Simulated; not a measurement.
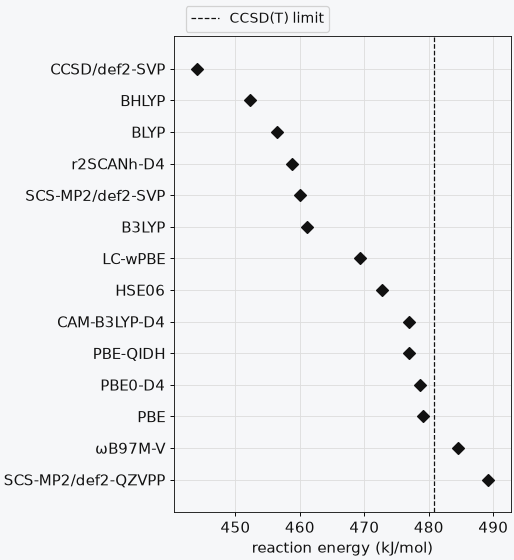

Electronic reaction energy of C₂H₇FSSi (C[SiH2]C(F)S) → CH₂ ([CH2]) [triplet] + CH₅FSSi (FC([SiH3])S) (SMILES in brackets) at several levels (functionals in def2-TZVPP unless a basis is named), isolated molecules at PBE0-D4 triple-zeta geometries, minima by their frequencies, no zero-point or thermal terms. The line is frozen-core CCSD(T) at the basis limit (MP2 extrapolated from triple and quadruple zeta, plus CCSD(T) less MP2 in a smaller set). PBE-QIDH holds a correlation term that converges slowly with the basis, so part of the distance to the limit is basis error. No dispersion term is added to BHLYP, BLYP, B3LYP, LC-wPBE, HSE06, PBE-QIDH and PBE. The distance of CCSD/def2-SVP, SCS-MP2/def2-SVP and SCS-MP2/def2-QZVPP to the limit includes basis error. The limit lies 12.6 kJ/mol from CCSD(T)/def2-TZVPP, so the line itself is uncertain by a part of that.

What do zero-point energy and temperature add?

Answer. Zero-point change −30.9 kJ/mol; at 298.15 K and 1 bar the CCSD(T) limit plus thermal terms gives an enthalpy of reaction of 455.5 and a free energy of 408.7 kJ/mol (harmonic PBE0-D4 modes, ideal gas).

What range do the values span, the line included?

Answer. From 444.1 kJ/mol (CCSD/def2-SVP) to 489.1 kJ/mol (SCS-MP2/def2-QZVPP).

Note: one conformer of each flexible molecule; other spin states of the triplet species weren't compared here.
